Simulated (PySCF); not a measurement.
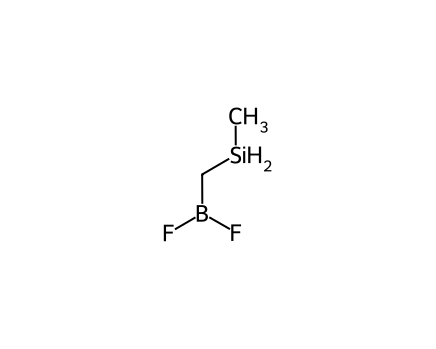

The picture comes from a calculation with PySCF.

2D structure.

Write the SMILES.

C[SiH2]CB(F)F

What is the molecular formula?

C2H7BF2Si.

An optimisation with PBE0-D3(BJ)/def2-SVP gave a structure of which point group?

C1. Other conformers may differ.

Cost: the PBE0-D3(BJ)/def2-SVP geometry optimisation behind this (13 atoms in its input) needed 70 s of wall time on one thread of Arm Neoverse V1, with a peak memory of 0.51 GiB. The host was shared with other jobs.
